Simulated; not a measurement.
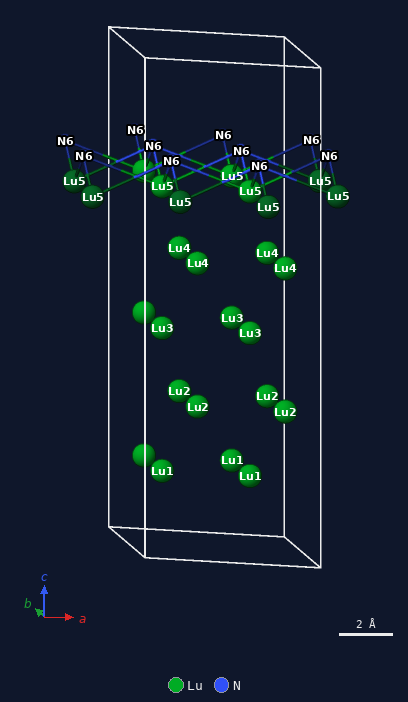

Fig. 1: The input geometry (ball-and-stick view of the 2 × 2 repeat of the cell, with the vacuum cut short, seen slightly off an axis; neighbours outside the cell are drawn fainter; atoms are numbered from 1 in the order of the input).

# Single-point calculation of Lu₅N (part 1 of 2)

System: Lu₅N (slab, 6 atoms in the cell).
Method: DFT PBE, scalar-relativistic, plane waves, PAW, no spin polarisation.

It belongs to a series of runs on one base structure; here: N lifted by +0.30 A from its best place. Figures and captions count atoms from 1; the log counts them from 0 in places.

## Input file
```yaml
crystal:
  lattice:
    - [3.506686488, 0.0, 0.0]
    - [-1.753343244, 3.0368795817, 0.0]
    - [0.0, 0.0, 29.923246382]
  atoms:
    - { symbol: Lu, position: [0.3333333333, 0.6666666666, 0.284060088] }
    - { symbol: Lu, position: [0.6666666667, 0.3333333334, 0.3753206271] }
    - { symbol: Lu, position: [0.3333333333, 0.6666666666, 0.4672684776] }
    - { symbol: Lu, position: [0.6666666667, 0.3333333334, 0.5590722394] }
    - { symbol: Lu, position: [0.3333333333, 0.6666666666, 0.6489515798] }
    - { symbol: "N", position: [0.3333333333, 1.1666666666, 0.691313702] }
basis:
  ecutwfc: 420
kpoints:
  mp_grid: { grid: [9, 9, 1] }
hamiltonian:
  xc: pbe
scf:
  occupations: { method: gaussian, width: 0.1 }
output:
  forces: true
  eigenvalues: true
  write_density: true
  write_potential: true
  elf: true
  volumetric_format: npy
efield:
  axis: 3
  dipole_correction: true
  ramp_width: 0.04
```

Hardware: 4 threads of Arm Neoverse V2, 24 GiB of memory available, shared host.

Launched with:
```bash
dft run input.yaml --threads 4 --pin off --max-ram 10240MiB --backend cpu --events-out ev --progress --plain --runs-dir out
```

## The program's output
```
Engine: dft, aarch64-unknown-linux-gnu
Pseudopotentials: kind: paw
Pseudopotential: Lu, paw, valence charge 25, recommended cutoff 420 eV (normal), Lu.paw
Pseudopotential: N, paw, valence charge 5, recommended cutoff 420 eV (normal), N.paw
Functional definition: PBE
  parameter kappa = 0.804
  parameter beta = 0.06672455060314922
  exchange = pbe_x(kappa = kappa, mu = beta*pi^2/3)
  correlation = pbe_c(beta = beta)
Crystal: 6 atoms, lattice volume = 318.664 Å³
Basis set: ecut = 420 eV, 6191 PW (Γ), exchange–correlation on 48×48×432 points (8 copies of the dense FFT grid, shifted against one another)
Bands: 78, of which v1, the nominal top of the filled ones, is band 65 counted from 1 (64 counted from 0)
Symmetry: 2 space group operations
Space group: Cm (ITA 8), of the structure as read, at distance tolerance 6.8e-5 Å
k-points: 25 of 81 (time reversal used)
Non-local potential: Lu, projectors of the file, l = 0: 3, l = 1: 2, l = 2: 2, l = 3: 3
Non-local potential: N, projectors of the file, l = 0: 2, l = 1: 2, l = 2: 1
PAW form: soft (Blöchl's): semilocal exchange-correlation on the pseudo side does not see the compensation charge
PAW one-centre angular grid: Lu, 590 points (default); XC on 64 Gauss nodes
PAW one-centre angular grid: N, 110 points (default); XC on 64 Gauss nodes
Initial density: superposition of atomic densities (neutral atoms: chi_scale 0, normalization atom), corrected by the library's trained network
Initial wavefunctions: pseudopotential atomic-orbital guess
Functional: x = pbe(κ = 0.804, μ = 0.2195149727645171), c = pbe(β = 0.06672455060314922)
SCF iter   1: F=—  HF=-74044.279824 eV  |F-HF|=—  |Δ(HF+E_count)|=         —  Δρ=1.23e-2  dr2=1.06e1  ethr=1.77e-3  p=-0.251 e·Å  D=-1.43e-1 V/Å  ΔV_dip=4.27 eV  dr2_dipole=7.57e0  V_vac-E_F(+/−)=7.56/3.29 eV  ⟨swp⟩=8.2  Hψ=9053  notcnv=0
efield: sawtooth ramp at fractional position 0.9677 (placed from the atoms, in the widest stretch of the axis that holds none; the zero of the levels goes with the place), width 0.0400; the density the first Hamiltonian is built on has a dipole p = -0.251 e·Å; the dipole correction subtracts the counter field D = -1.43e-1 V/Å, which shifts the + side's vacuum level by +4.27 eV against the − side's; the planar-averaged density in the ramp window peaks in size at 8.5e-6 e/Å³
preconditioner: auto → LDOS  [metal: Δε(μ)=0.007 eV  Ē_g=11.852 eV  σ=0.100 eV  W_gap=0.04  n_scr=88 (ndim 8)  ℏωp=22.8 eV  f_vac=0.494  D(μ)=11.52/eV (n_scr^D=114)  β→1.0]
SCF iter   2: F=—  HF=-74044.195117 eV  |F-HF|=—  |Δ(HF+E_count)|=   8.47e-2  Δρ=4.03e-3  dr2=8.50e-2  ethr=1.77e-3  p=-0.243 e·Å  D=-1.38e-1 V/Å  ΔV_dip=4.12 eV  dr2_dipole=1.19e-2  V_vac-E_F(+/−)=7.53/3.40 eV  ⟨swp⟩=2.5  Hψ=2659  notcnv=0  defer=77
SCF iter   3: F=—  HF=-74044.213253 eV  |F-HF|=—  |Δ(HF+E_count)|=   1.81e-2  Δρ=3.49e-3  dr2=1.06e-1  ethr=6.54e-5  p=-0.246 e·Å  D=-1.39e-1 V/Å  ΔV_dip=4.17 eV  dr2_dipole=3.07e-2  V_vac-E_F(+/−)=7.57/3.40 eV  ⟨swp⟩=3.0  Hψ=5481  notcnv=0  defer=97
SCF iter   4: F=—  HF=-74044.186643 eV  |F-HF|=—  |Δ(HF+E_count)|=   2.66e-2  Δρ=1.52e-3  dr2=1.05e-2  ethr=6.54e-5  p=-0.246 e·Å  D=-1.40e-1 V/Å  ΔV_dip=4.18 eV  dr2_dipole=8.33e-4  V_vac-E_F(+/−)=7.59/3.41 eV  ⟨swp⟩=2.7  Hψ=4166  notcnv=0  defer=55
SCF iter   5: F=—  HF=-74044.183455 eV  |F-HF|=—  |Δ(HF+E_count)|=   3.19e-3  Δρ=3.87e-4  dr2=2.49e-3  ethr=8.09e-6  p=-0.246 e·Å  D=-1.40e-1 V/Å  ΔV_dip=4.18 eV  dr2_dipole=2.14e-4  V_vac-E_F(+/−)=7.58/3.40 eV  ⟨swp⟩=2.7  Hψ=3557  notcnv=0  defer=55
SCF iter   6: F=—  HF=-74044.183427 eV  |F-HF|=—  |Δ(HF+E_count)|=   2.81e-5  Δρ=2.24e-4  dr2=5.78e-4  ethr=1.91e-6  p=-0.247 e·Å  D=-1.40e-1 V/Å  ΔV_dip=4.20 eV  dr2_dipole=5.19e-5  V_vac-E_F(+/−)=7.59/3.39 eV  ⟨swp⟩=2.0  Hψ=2981  notcnv=0  defer=55
SCF iter   7: F=—  HF=-74044.183397 eV  |F-HF|=—  |Δ(HF+E_count)|=   2.96e-5  Δρ=9.13e-5  dr2=6.91e-5  ethr=4.45e-7  p=-0.247 e·Å  D=-1.41e-1 V/Å  ΔV_dip=4.20 eV  dr2_dipole=2.79e-5  V_vac-E_F(+/−)=7.59/3.39 eV  ⟨swp⟩=2.0  Hψ=3231  notcnv=0  defer=55
SCF iter   8: F=—  HF=-74044.183729 eV  |F-HF|=—  |Δ(HF+E_count)|=   3.32e-4  Δρ=6.27e-5  dr2=2.78e-5  ethr=5.32e-8  p=-0.248 e·Å  D=-1.41e-1 V/Å  ΔV_dip=4.21 eV  dr2_dipole=1.25e-6  V_vac-E_F(+/−)=7.59/3.39 eV  ⟨swp⟩=2.1  Hψ=3236  notcnv=0  defer=55
SCF iter   9: F=—  HF=-74044.183731 eV  |F-HF|=—  |Δ(HF+E_count)|=   1.72e-6  Δρ=2.44e-5  dr2=6.72e-6  ethr=2.14e-8  p=-0.248 e·Å  D=-1.41e-1 V/Å  ΔV_dip=4.21 eV  dr2_dipole=1.28e-6  V_vac-E_F(+/−)=7.59/3.39 eV  ⟨swp⟩=2.0  Hψ=3406  notcnv=0  defer=55
SCF iter  10: F=—  HF=-74044.183730 eV  |F-HF|=—  |Δ(HF+E_count)|=   2.81e-7  Δρ=1.22e-5  dr2=1.45e-6  ethr=5.17e-9  p=-0.248 e·Å  D=-1.41e-1 V/Å  ΔV_dip=4.21 eV  dr2_dipole=1.20e-7  V_vac-E_F(+/−)=7.59/3.38 eV  ⟨swp⟩=2.1  Hψ=2882  notcnv=0  defer=55
SCF iter  11: F=—  HF=-74044.183731 eV  |F-HF|=—  |Δ(HF+E_count)|=   8.78e-7  Δρ=5.94e-6  dr2=5.42e-7  ethr=1.11e-9  p=-0.248 e·Å  D=-1.41e-1 V/Å  ΔV_dip=4.21 eV  dr2_dipole=1.75e-7  V_vac-E_F(+/−)=7.59/3.38 eV  ⟨swp⟩=2.0  Hψ=3172  notcnv=0  defer=55
SCF iter  12: F=—  HF=-74044.183731 eV  |F-HF|=—  |Δ(HF+E_count)|=   1.76e-7  Δρ=4.43e-6  dr2=1.92e-7  ethr=4.17e-10  p=-0.248 e·Å  D=-1.41e-1 V/Å  ΔV_dip=4.21 eV  dr2_dipole=7.39e-8  V_vac-E_F(+/−)=7.59/3.38 eV  ⟨swp⟩=2.0  Hψ=3191  notcnv=0  defer=55
SCF iter  13: F=-74044.183731 eV  HF=-74044.183732 eV  |F-HF|=4.65e-8  |Δ(HF+E_count)|=   8.12e-8  Δρ=2.20e-6  dr2=8.93e-8  ethr=7.69e-11  p=-0.248 e·Å  D=-1.41e-1 V/Å  ΔV_dip=4.21 eV  dr2_dipole=3.48e-8  V_vac-E_F(+/−)=7.59/3.38 eV  ⟨swp⟩=20.0  Hψ=19965  notcnv=0
SCF 1 converged in 13 iterations: F = -74044.183731 eV  dr2 = 8.93e-8
  greatest PAW one-centre occupation: 0.998 electrons in one spin orbital (limit 2), on the Lu atom at site 3 (counted from 0), in its partial waves of l = 0
```

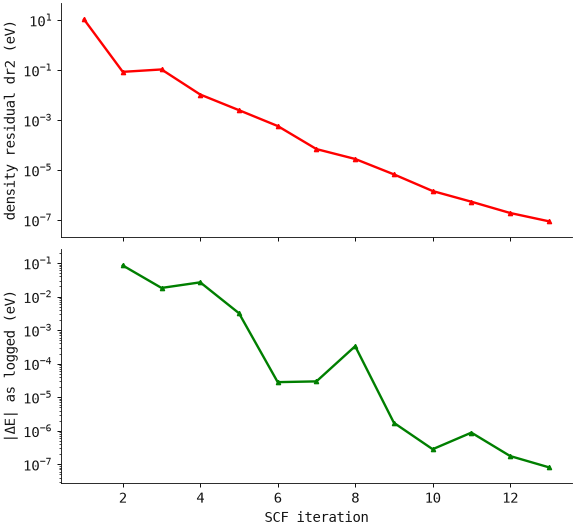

Fig. 2: Convergence of the self-consistent field: density residual dr2 and size of the energy change against the SCF iteration. The residual falls almost steadily, with no more than small rises.

```
WARN: The output density's exchange-correlation potential varies sharply where the density is thin. Do not read a vacuum level from v_tot or v_xc, or from such a field of the output density. On a cell that repeats whose density bears no net charge and no dipole along the vacuum's axis use v_es (v_loc + v_h of the components); under efield.dipole_correction with no amplitude use v_es + v_field, which holds any external_charges[].barrier, or the levels of the report's work_function block, which leave it out; under a non-zero efield.amplitude the vacuum is tilted and has no level; on a cell that repeats and bears such a dipole with no correction it is tilted too, and efield.dipole_correction with no amplitude gives each side of its ramp a level where efield: is served; in a cell that repeats whose density bears a net charge (total_charge, or a fill off its count) it is curved and has none; of a slab under crystal.periodic whose density bears no net charge use v_es, which has a level on each side, short of where the two are joined; of another it falls or rises all the way out and has none; of a slab beside external_charges read slab_vacuum_level instead, which it has where they leave it neutral. The grid or the basis barely resolves most such structure, and the values can differ between equally converged runs; as a rule a tighter scf.convergence.dr2_threshold does not remove it. Where the density itself ripples (under the LDA too) a higher basis.ecutwfc lessens it. The files hold the spikes' plane waves up to the density's cutoff. Files: v_tot_of_output_density and the like, and their columns of v_z.tsv (output.write_potential); v_xc_of_output_density and the like, and their columns of v_comp_z.tsv (output.write_potential_components). Measured: with its Gaussian average of σ = 0.25 Å subtracted twice, the exchange-correlation potential is over 0.1 eV at 7 of the grid points where the equally averaged density (valence and model cores) is under 1e-3 e/Å³, and 0.207 eV at the most among them, at an averaged density of 3.4e-7 e/Å³. The input density's (outcome.potential() and, of a run that writes arrays, v_tot and v_xc) is over 0.1 eV, so measured, at 235 points of its own thin density, 0.145 eV at the most. See output.write_potential in the manual, Limitations
SCF converged after 13 iterations
Free energy (F): -74044.183731 eV
Harris-Foulkes:  -74044.183732 eV  (|F-HF|=4.65e-8)
Internal energy: -74044.118843 eV  (E = F + TS)
E sigma→0 (E₀):  -74044.151287 eV
Entropy (-TS):   -0.064888 eV (-10.815 meV/atom)
Fermi energy:    3.466328 eV
Dipole field:    D = -0.140493 V/Å  (p = -0.247416 e·Å, saw-weighted, corrected)
Work function:   Φ+ = 7.5915 eV   Φ− = 3.3874 eV
Levels:          The Fermi level and band energies are counted from a zero that moves with the ramp; work functions are not
--- Per-component energies (eV) ---
  E_band       = -1291.412766
  E_kinetic    = 2213.246743
  E_local      = -238475.622776  (includes V_loc(G=0)·N_el)
  E_nonlocal   = 2927.918061
  E_hartree    = 115833.196214
  E_xc         = -1146.320067
  E_vxc        = -1361.358419  (∫ρ·V_xc dr)
  E_paw        = -36996.919414  (= ΣΔE_a)
  E_vpaw       = 1744.544851  (= ΣTr[D̂ρ^β])
  E_aug_tail   = 0.000267  (compensation charges beyond the density's cutoff)
  E_efield     = 0.017380  (sawtooth field / dipole correction)
  E_vefield    = -6.590365  (∫n·V_field dr)
  E_ewald      = 81600.364748
  E_smearing   = -0.064888  (= −TS)
  E_closure    = 0.000000  (closes the sum)
  Σ components = -74044.183731   (vs F -74044.183731, Δ=0.00e0)
--- Forces (eV/Å), atoms counted from 1 ---
  atom   1  Lu     0.00217582     0.00125621     0.07932323
  atom   2  Lu     0.00405123     0.00233898    -0.04889056
  atom   3  Lu     0.02163362     0.01249018    -0.01296601
  atom   4  Lu    -0.16551021    -0.09555737    -0.67822405
  atom   5  Lu     0.08862455     0.05116741     3.48328763
  atom   6  N      0.04902328     0.02830360    -2.82262256
  max |Σ_I F_I| component: 9.23e-5 eV/Å
--- Band table (eV; the first three rows and the last of 25) ---
```

The PBE single point behind this (6 atoms in its input) took 29 s (wall time) on 4 threads of Arm Neoverse V2. The machine was shared with other jobs. The program was a development build.
